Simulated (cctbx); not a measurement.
# What bonding does to the structure factors of SrTl

SrTl, cubic, space group Pm3̄m (No. 221), a = 4.135 Å. Static structure factors of the conventional cell, from a density by PBE in GPAW (a 450 eV cutoff and 6 × 6 × 6 k-points), are set against those of free spherical atoms at the same places. The cell and the atoms were relaxed with PBE first.

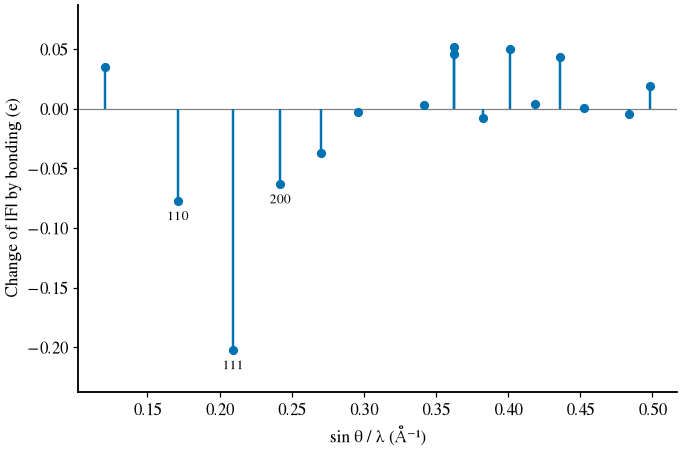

Among the reflections shown the largest change is on 111: |F| goes from 38.46 to 38.26 e, a change of −0.5 %. Past 0.34 Å⁻¹ no reflection shown changes by more than 0.06 e. The outer electrons, which bonding moves, are spread out in space, so they scatter to low angles; the compact cores rule the rest.

| reflection | d (Å) | free atoms (e) | crystal (e) | change (e) |
| --- | --- | --- | --- | --- |
| 100 | 4.135 | 41.66 | 41.69 | 0.035 |
| 110 | 2.924 | 102.44 | 102.36 | −0.077 |
| 111 | 2.388 | 38.46 | 38.26 | −0.202 |
| 200 | 2.068 | 93.63 | 93.56 | −0.063 |
| 210 | 1.849 | 36.14 | 36.11 | −0.037 |
| 211 | 1.688 | 87.24 | 87.24 | −0.003 |
| 220 | 1.462 | 82.27 | 82.27 | 0.003 |
| 221 | 1.378 | 32.81 | 32.86 | 0.046 |

Whether SrTl takes this structure at room conditions isn't tested here.

Unless a measurement is named, the values are calculated.

Wall times in the study that this comes from, which may hold more runs than are used here (SrTl), on shared hosts:

| program | run | level | atoms | k-mesh | cutoff | hardware | wall time |
| --- | --- | --- | --- | --- | --- | --- | --- |
| GPAW | SCF and density | PBE | 2 | 6×6×6 | 450 eV | 4 MPI ranks of Arm Neoverse V1 | 6.2 s |
| cctbx | structure factors | – | – | – | – | 1 thread of Arm Neoverse V1 | 0.35 s |

Each time is that of one step. Some steps read the files of earlier runs, which need not all be listed here.
